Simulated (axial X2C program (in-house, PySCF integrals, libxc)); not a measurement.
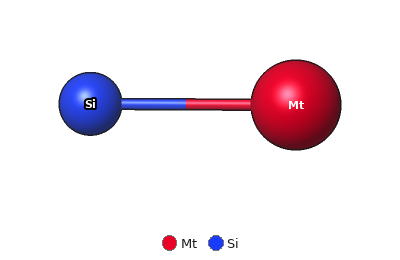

**Figure 1.** The molecule at the reference distance of 2.167 Å.

**Run report: MtSi, relativistic diatomic calculation**

System: MtSi, single determinant with M_S = 1/2 and |Λ| = 0 (not the lowest found).
Method: PBE0, spin-free X2C-1e, Mt dyall-v2z, Si dyall-v2z (cores contracted) (axial X2C program (in-house, PySCF integrals, libxc)).

### Input file
```
{"zs": [109, 14], "q": 0, "bas": ["dyall-v2z", "dyall-v2z"], "levels": ["PBE0", "HF", "TPSS", "LDA"], "cc": false, "r0": 2.45, "npts": 10, "nst": 2, "ntry": 6, "opt": {"gaunt": 0}}
```

The line is the task of a batch: nuclear charges, charge, bases, the levels to run, a first guess of the distance and further settings. This report covers PBE0 without spin-orbit coupling. The log is that of the reference distance 2.167 Å, started from orbitals converged before.

The run was one of a batch that the task file lists, launched with:
```bash
python <driver script> task.json out
```

### The program's output
```
spin-free X2C-1e  PBE0
basis functions 198  fitting functions 1089  grid points 5082
iter        total energy     max residual
   1     -43977.148697253     2.53e-06
   2     -43977.148697253     5.20e-06
converged
one-electron -59992.36931495  Coulomb 16341.64671077  exact exchange -171.29599785  xc functional -527.77634528  nuclear repulsion 372.64625005
```

### The points of the curve

```tsv
R (Å)	E (hartree)	dipole (D; origin at the first atom, positive when the second is positive)	highest filled (eV)	lowest empty (eV)
1.885	−43977.084429	−0.57	−5.48	−4.47
1.972	−43977.121894	−0.38	−5.39	−4.35
2.037	−43977.138018	−0.22	−5.33	−4.26
2.102	−43977.146365	−0.04	−5.27	−4.18
2.167	−43977.148697	0.15	−5.21	−4.10
2.243	−43977.145734	0.38	−5.14	−4.01
2.319	−43977.138352	0.59	−5.08	−3.94
2.416	−43977.124924	0.78	−5.03	−3.88
2.535	−43977.106479	0.81	−5.06	−3.91
```

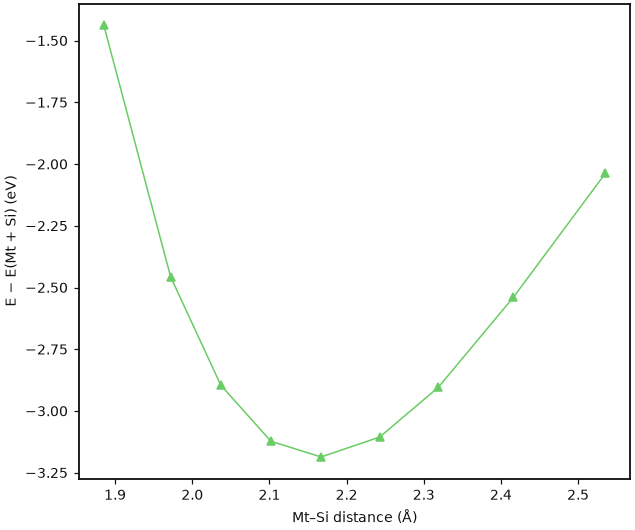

**Figure 2.** Energy at 9 bond lengths, for one set of occupations held fixed; the line joins the points. A polynomial of degree 6 through 9 points gives rₑ = 2.165 Å, ωₑ = 563.3 cm⁻¹, ωₑxₑ = 1.5 cm⁻¹ and Bₑ = 0.1415 cm⁻¹. The minimum lies 3.19 eV below Mt + Si, each computed as one determinant at the same level.

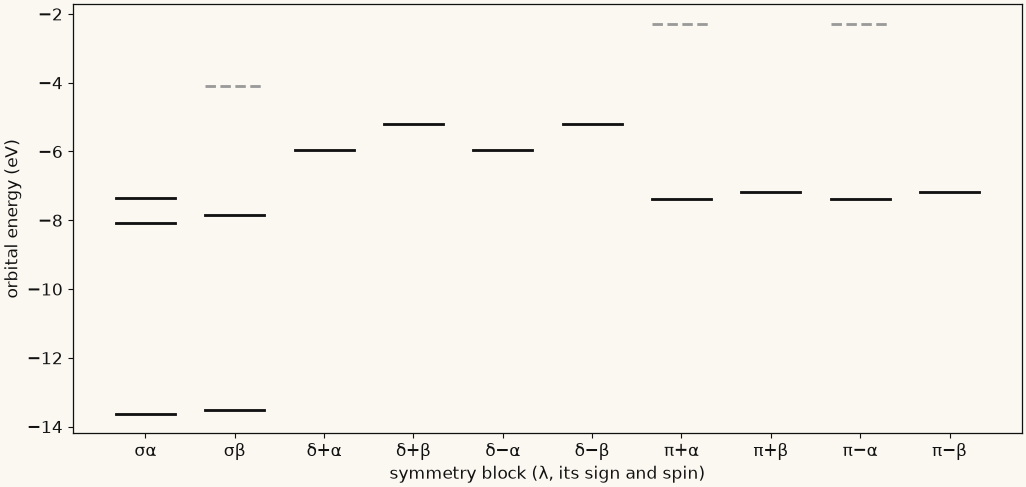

**Figure 3.** Orbital energies near the frontier at 2.17 Å, filled (solid) and empty (dashed); a label such as π−α means λ = −1 and α spin. The highest filled orbital (δ−β; 100 % Mt d) lies at −5.21 eV, the lowest empty one (σβ; 57 % Mt d, 35 % Mt s) at −4.10 eV.

### Results in brief

- outcome: converged
- bond length rₑ: 2.165 Å
- ωₑ: 563.3 cm⁻¹
- energy at the minimum: −43977.14870 hartree
- depth below the fragments: 3.19 eV
- largest ⟨S²⟩ along the curve: 1.25
- hardware: 1 thread of Arm Neoverse N1, 98 GiB of memory available, shared host
- wall time: 12 s

### Notes

⟨S²⟩ reaches 1.25 where a pure state of this multiplicity has 0.75, so the determinant is spin-contaminated. Limits: 9 of the 10 points asked for were kept.
